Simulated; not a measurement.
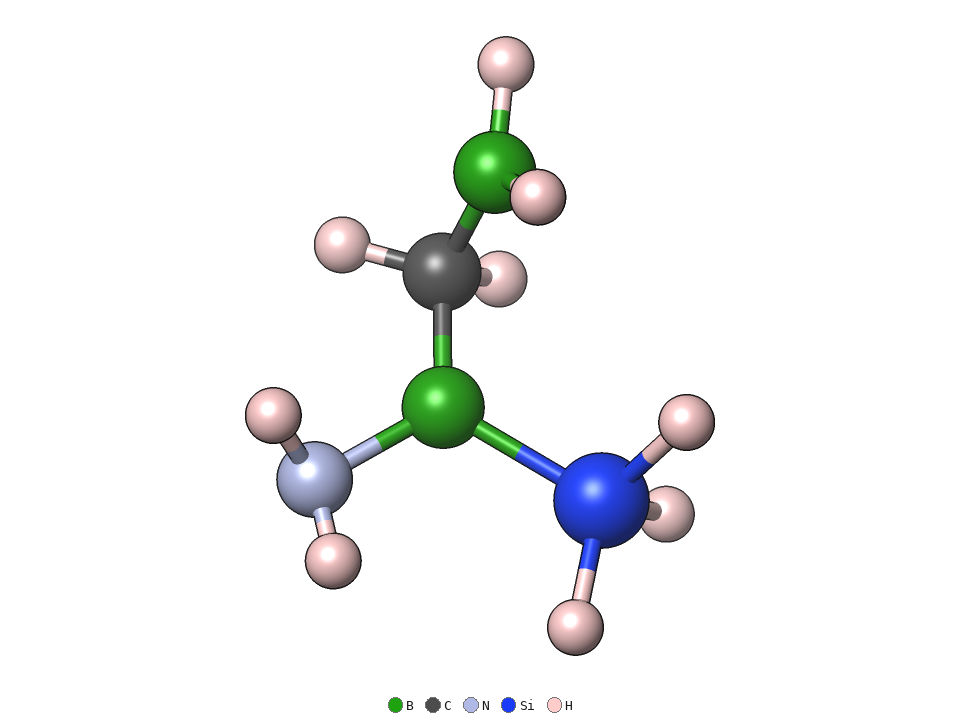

The picture shows the input geometry.

Input:

```yaml
crystal:
  periodic: [false, false, false]
  atoms:
    - {symbol: B, position_ang: [-2.037700, -0.327700, 0.249500]}
    - {symbol: C, position_ang: [-0.821700, -1.023700, -0.380600]}
    - {symbol: B, position_ang: [0.506200, -0.294600, 0.025600]}
    - {symbol: N, position_ang: [1.583000, -0.989200, 0.978500]}
    - {symbol: Si, position_ang: [0.982900, 1.443400, -0.728800]}
    - {symbol: H, position_ang: [-1.970300, 0.695000, 0.914800]}
    - {symbol: H, position_ang: [-3.141100, -0.701500, 0.023400]}
    - {symbol: H, position_ang: [-0.861800, -1.021200, -1.492800]}
    - {symbol: H, position_ang: [-0.801700, -2.049100, 0.035000]}
    - {symbol: H, position_ang: [2.328700, -0.369500, 1.169200]}
    - {symbol: H, position_ang: [1.010100, -1.104400, 1.920500]}
    - {symbol: H, position_ang: [2.305800, 1.904400, -0.186000]}
    - {symbol: H, position_ang: [-0.102100, 2.448100, -0.340000]}
    - {symbol: H, position_ang: [1.006900, 1.360600, -2.159500]}
basis:
  gaussian: {orbitals: def2-SVP}
hamiltonian: {xc: pbe, dispersion: d4}
relax: {f_tol: 0.03, max_steps: 200}
```

Command:

```sh
dft run in.yaml --threads 4 --pin off --events-out ev --progress --plain --max-ram 10444MiB
```

What the program printed (its end):

```
1356 factors; their error is unknown
mean field -11888.85934080 eV, -436.9075222160 hartree, gradient 9.6e-6 eV, S^2 0.000000; 1 other end points of the search recorded, 0 dependent functions left out
the calculation of the forces begins
reference -11888.85938375 eV, -436.9075237945 hartree; 23, 23 occupied and 96, 96 virtual orbitals, 1356 factors
Total energy: -11889.14874800 eV, -436.9181577344 hartree
Atom 0 at    -1.981331    -0.306040     0.232846 Å, force    -0.016369    -0.010703    -0.015618 eV/Å
Atom 1 at    -0.828469    -1.083599    -0.448864 Å, force     0.020412     0.008057     0.005685 eV/Å
Atom 2 at     0.459766    -0.284087     0.076347 Å, force    -0.003635    -0.006800    -0.004685 eV/Å
Atom 3 at     1.233769    -0.822969     1.114446 Å, force    -0.002642     0.008857    -0.003384 eV/Å
Atom 4 at     1.001883     1.526889    -0.680666 Å, force    -0.002862     0.002687     0.009213 eV/Å
Atom 5 at    -2.387043     0.745636    -0.232471 Å, force     0.005599     0.000575     0.006579 eV/Å
Atom 6 at    -2.461021    -0.689964     1.286665 Å, force     0.003043     0.000435     0.008094 eV/Å
Atom 7 at    -0.838269    -0.960234    -1.552719 Å, force    -0.006165     0.001021    -0.001707 eV/Å
Atom 8 at    -0.757470    -2.152484    -0.160348 Å, force    -0.000342    -0.001859    -0.002245 eV/Å
Atom 9 at     2.071096    -0.371099     1.484910 Å, force     0.003851    -0.007161     0.001834 eV/Å
Atom 10 at     1.024389    -1.719354     1.562688 Å, force    -0.005395     0.007491     0.001521 eV/Å
Atom 11 at     2.366773     1.951441    -0.184518 Å, force     0.002274    -0.002624    -0.005033 eV/Å
Atom 12 at     0.033354     2.613718    -0.279858 Å, force     0.001355     0.002139    -0.002701 eV/Å
Atom 13 at     1.049772     1.522746    -2.189658 Å, force     0.000875    -0.002115     0.002447 eV/Å
Dipole moment:     0.321857    -0.433445     0.284359 e Å
```

Time and hardware: the run behind this (14 atoms in its input) took 21 s (wall time) on 4 threads of Intel Xeon Platinum 8581C. The host was shared, so the time is rough. The program was a development build.
